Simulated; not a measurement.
**Tm3CdIr: a trial structure relaxed**

Aim: relax a trial structure of Tm3CdIr and see where it ends.

Computed with an electronic-structure code (DFT PBE, scalar-relativistic, plane waves, PAW; 4f electrons in the core of a trivalent norm-conserving potential, unless a step's input says otherwise).

**1. The system as given**

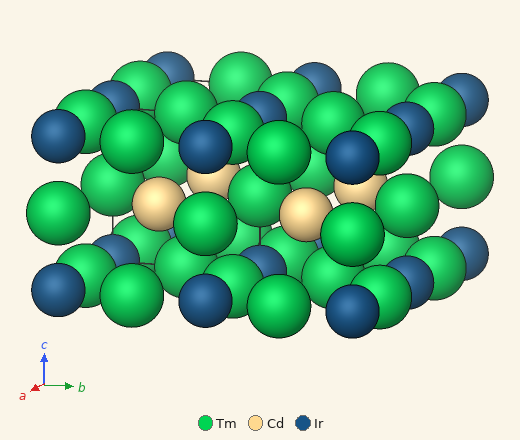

The starting structure, seen slightly off an axis (thulium green, cadmium orange, iridium blue). 2×2×1 cells are drawn. Atoms on the faces are drawn again on the opposite ones.

Coordinates:

```cif
data_structure
_symmetry_space_group_name_H-M 'Pm-3m'
_symmetry_Int_Tables_number 221
_cell_length_a 4.4640
_cell_length_b 4.4640
_cell_length_c 4.4640
_cell_angle_alpha 90.000
_cell_angle_beta 90.000
_cell_angle_gamma 90.000
_cell_volume 88.96
loop_
_atom_site_label
_atom_site_type_symbol
_atom_site_symmetry_multiplicity
_atom_site_Wyckoff_symbol
_atom_site_fract_x
_atom_site_fract_y
_atom_site_fract_z
_atom_site_occupancy
Tm1 Tm 3 d 0.50000 0.00000 0.00000 1
Cd1 Cd 1 b 0.50000 0.50000 0.50000 1
Ir1 Ir 1 a 0.00000 0.00000 0.00000 1
```

Recipe of the guess: species swapped into a database cell of EuH3Pd (Pm-3m, No. 221), with Cd on the Eu sites, Tm on the H sites and Ir on the Pd sites. Its size is a rough estimate.

**2. A first look at the guess**

Input file input.yaml:

```yaml
crystal:
  lattice:
    - [4.46404048, 0.0, 0.0]
    - [0.0, 4.46404048, 0.0]
    - [0.0, 0.0, 4.46404048]
  atoms:
    - { symbol: Tm, position: [0.5, 0.0, 0.0] }
    - { symbol: Tm, position: [0.0, 0.5, 0.0] }
    - { symbol: Tm, position: [0.0, 0.0, 0.5] }
    - { symbol: Cd, position: [0.5, 0.5, 0.5] }
    - { symbol: Ir, position: [0.0, 0.0, 0.0] }
basis:
  ecutwfc: 690
kpoints:
  mp_grid: { grid: [4, 4, 4] }
hamiltonian:
  xc: pbe
  pseudopotentials:
    kind: paw
    paw: { Tm: "pseudopotentials/pbe/nc/lanthanide_3plus/Tm.nc.paw" }
scf:
  occupations: { method: gaussian, width: 0.1 }
  lower_state_search: "off"
output:
  forces: true
  stress: true
  eigenvalues: true
```

Started as:

```console
$ dft run input.yaml --threads 1 --pin off --max-ram 2560MiB --backend cpu --events-out ev --progress --plain --runs-dir out
```

Output, shortened:

```text
Warning: RAYON_NUM_THREADS=1 ignored (pool sized by the plan → 1); use --threads N
Tm: read from a norm-conserving record beside PAW files; such a site has no one-centre terms, and under a hybrid no exact exchange with its core (scaled_semilocal), whatever hamiltonian.pseudopotentials.frozen_core_exchange says
[...]
Pseudopotentials: kind: paw
Pseudopotential: Tm, nc, valence charge 11, recommended cutoff 680.284656 eV (normal), <dir>
Pseudopotential: Cd, paw, valence charge 20, recommended cutoff 420 eV (normal), Cd.paw
Pseudopotential: Ir, paw, valence charge 17, recommended cutoff 420 eV (normal), Ir.paw
Functional definition: PBE
[...]
Crystal: 5 atoms, lattice volume = 88.958 Å³
[...]
SCF converged after 9 iterations
Free energy (F): -23924.771397 eV
[...]
E sigma→0 (E₀):  -23924.752881 eV
Entropy (-TS):   -0.037032 eV (-7.406 meV/atom)
Fermi energy:    18.707545 eV
[...]
--- Forces (eV/Å), atoms counted from 1 ---
  atom   1  Tm     0.00000000    -0.00000000     0.00000000
  atom   2  Tm     0.00000000     0.00000000     0.00000000
  atom   3  Tm     0.00000000    -0.00000000     0.00000000
  atom   4  Cd     0.00000000    -0.00000000     0.00000000
  atom   5  Ir    -0.00000000     0.00000000    -0.00000000
[...]
--- Stress (GPa, compression-positive) ---
       82.511321      -0.000000       0.000000
       -0.000000      82.511321       0.000000
        0.000000       0.000000      82.511321
  P = ⅓ Tr σ = 82.5113 GPa (825.113 kbar)
--- Band table (eV; the first three rows and the last of 10) ---
[...]
```

Run time: 11 s. Hardware: 1 thread of Intel Xeon at 2.50GHz (Skylake/Cascade Lake), shared host; peak memory 0.43 GiB.

Read-out: pressure 82.5 GPa, largest force 0.00 eV/Å, gap on this mesh none (metal). A guess like this is first relaxed loosely on the coarse mesh.

[end of part 1 of 3]
